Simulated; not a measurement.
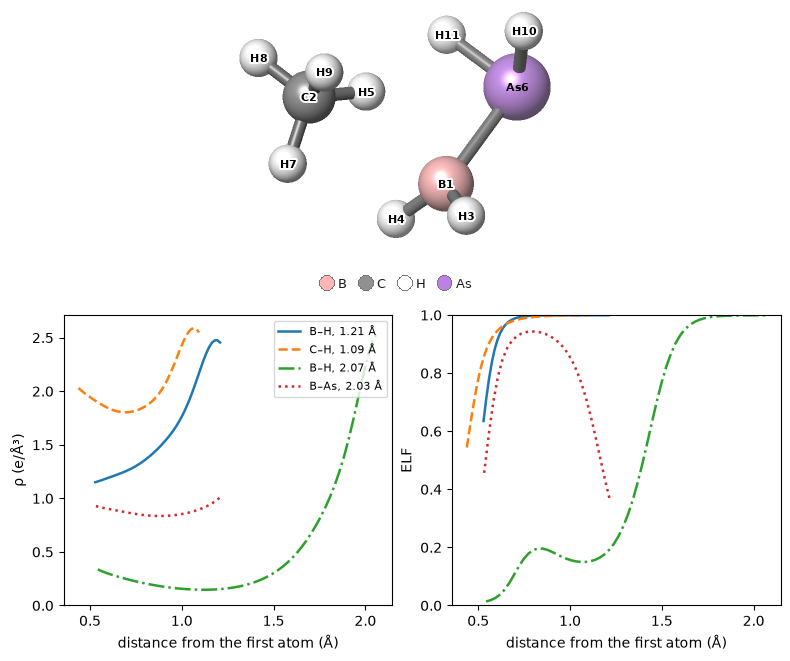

Figure. AsBH4···CH4. Total electron density and electron localisation function along straight lines between neighbouring atoms. The curves leave out the atomic cores. The structure is drawn too.

Not at a stationary point (largest force 0.8 eV/Å).

The calculation used UKS BLYP/def2-SVP.

```csv
atom,x (Å),y (Å),z (Å)
B,0.0135,-0.0399,-1.4549
C,0.8442,-0.5473,1.2799
H,1.0803,0.4962,-1.6422
H,-0.1281,-1.2235,-1.6616
H,0.1098,-0.0932,0.6079
As,-1.6399,1.1112,-1.2316
H,1.5418,-1.2008,0.7260
H,0.2969,-1.1451,2.0331
H,1.4105,0.2620,1.7779
H,-1.1127,2.1286,-0.2102
H,-2.4163,0.2516,-0.2243
```

### What can be read from the curves?

B–H (1.21 Å): ρ at the midpoint is about 1.2 e/Å³; the ELF climbs to about 1 towards the hydrogen, as it does in any bond to H: a covalent bond by its length.
C–H (1.09 Å): ρ at the midpoint is about 1.9 e/Å³; the ELF climbs to about 1 towards the hydrogen; an ordinary covalent bond to hydrogen.
B1···H5 (2.07 Å): the density falls to about 0.15 e/Å³ on the way; the ELF climbs to about 1 towards the hydrogen.
B–As (2.03 Å): ρ at the midpoint is about 0.86 e/Å³; the ELF peaks at about 0.95 between the atoms, as expected for a covalent bond.

Run time: the BLYP/def2-SVP relaxation behind this (11 atoms in its input) took 24 s of wall time on 4 threads of Arm Neoverse N1, with a peak memory of 0.17 GiB. Command: `dft run input.yaml --threads 4 --pin off --max-ram 5120MiB --backend cpu --events-out ev --progress --plain --runs-dir out`. The host was shared, so the time is rough. The program was a development build.
